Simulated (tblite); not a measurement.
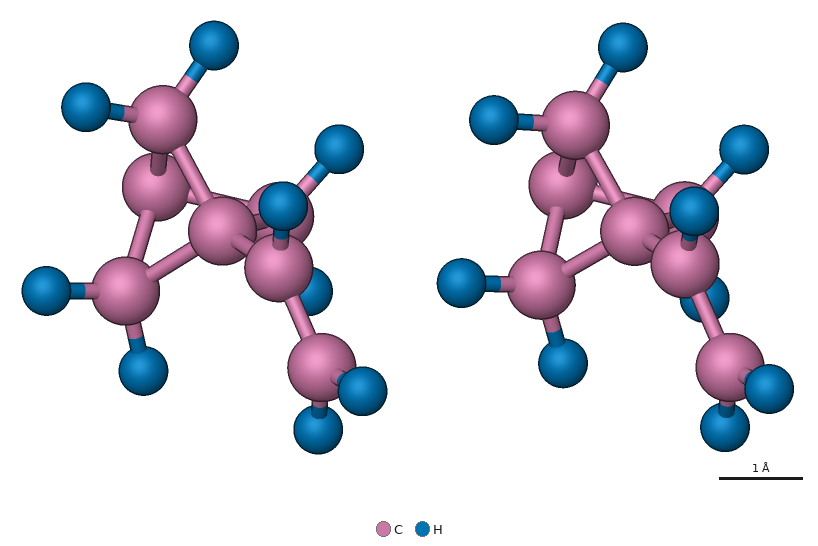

Two geometries of C$_{7}$H$_{9}$ (multiplicity 2), drawn at one scale. One is the start of a relaxation, the other its converged end. Style: ball-and-stick. Shown from a free direction.

All numbers below come from GFN2-xTB geometry optimisation, gas phase in tblite. 

Which one is relaxed?

The left one is the relaxed one. Over 39 geometry steps the energy falls by 28.2 kcal/mol. The atom that moves furthest after the best rigid fit is an H atom (0.22 Å). Largest moves by element: H 0.22 Å, C 0.11 Å. Among the contacts that change: C–C 1.380 → 1.484 Å, C–C 1.479 → 1.547 Å, C–C 1.369 → 1.321 Å, C–C 1.565 → 1.534 Å. Bond angles that change, for instance: C–C–H 124.5° → 115.3°, C–C–C 81.6° → 90.3°, C–C–C 79.1° → 70.7°.

The GFN2-xTB geometry optimisation behind this (16 atoms in its input) took 0.15 s of wall time on one thread of Arm Neoverse V2, with a peak memory of 0.17 GiB. The host was shared with other jobs.
